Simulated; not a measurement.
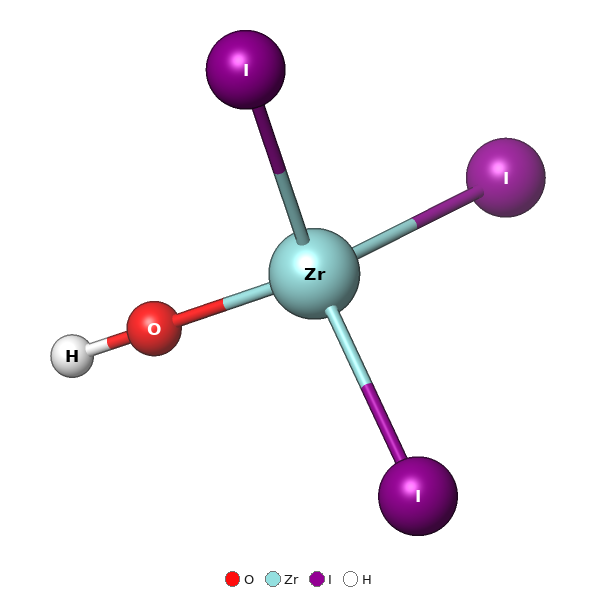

The picture shows the input geometry.

The calculation was set up as follows.

```yaml
crystal:
  periodic: [false, false, false]
  atoms:
    - {symbol: O, position_ang: [-0.253364, 0.139914, 1.501117]}
    - {symbol: Zr, position_ang: [0.055591, -0.031403, -0.335975]}
    - {symbol: I, position_ang: [2.228276, -1.587051, -0.722948]}
    - {symbol: I, position_ang: [-2.104697, -1.166951, -1.491110]}
    - {symbol: I, position_ang: [0.480434, 2.417692, -1.390436]}
    - {symbol: H, position_ang: [-0.406240, 0.227799, 2.439353]}
basis:
  gaussian: {orbitals: def2-SVP}
hamiltonian: {xc: {name: r2SCAN}}
correlation: {method: rpa}
md: {timestep: 0.5 fs, n_steps: 20, ensemble: nve, temperature: 300, initial_velocities: maxwell_boltzmann, seed: 791}
```

It was started with:

```sh
dft run in.yaml --threads 4 --pin off --events-out ev --progress --plain --max-ram 11315MiB
```

Output:

```
Error: forces are implemented only for Hartree–Fock and Kohn–Sham states of molecules, for MP2, coupled cluster and FCI on these and for active spaces without a correction or with SC-NEVPT2: ask for no forces
```

The program refused the input.

The calculation behind this (6 atoms in its input) lasted 0.05 s of wall time on 4 threads of Intel Xeon Platinum 8375C. The host was shared with other jobs. The program was a development build.
